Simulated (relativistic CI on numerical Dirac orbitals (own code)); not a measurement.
```
atom La  Z=57  charge=3  electrons=54
nucleus A=139  rms_radius_fm=4.8550
hamiltonian dirac-coulomb  breit=on  qed=on  c_scale=1
orbitals kli  potential=per-configuration
slater_scale 0.7
correlation none
mixing on
configurations
  [Kr] 4d10 5s2 5p6
  [Ar] 3d9 4s2 4p6 4d10 4f 5s2 5p6
end
absorption M4,5 T=300 lorentz=0.6 gauss=0.4
crystal_field D3h B20=-340 B40=250 B60=-800 B66=-200
```

Multiplet model: relativistic Dirac–Coulomb–Breit theory, one configuration a step, Slater integrals scaled by 0.7, 300 K, Voigt broadening (Lorentzian 0.6 eV, Gaussian 0.4 eV full widths), computed with a radial Dirac CI code.

The M₄,₅ X-ray absorption spectrum that results, with the strongest transitions as sticks:

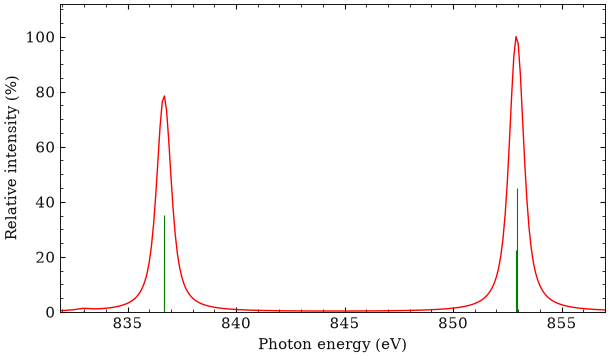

The main maxima lie at 836.7 eV (78) and 852.9 eV (100), heights in % of the largest; the centroid is at 845.7 eV. The lower edge holds 0.44 of the intensity (branching ratio, edges parted at 845 eV), and the core spin-orbit splitting of the orbitals is 17.6 eV. The ground state has S = 0.00.

Note: free-ion energies, so absolute edge positions are off by a few eV from solids.
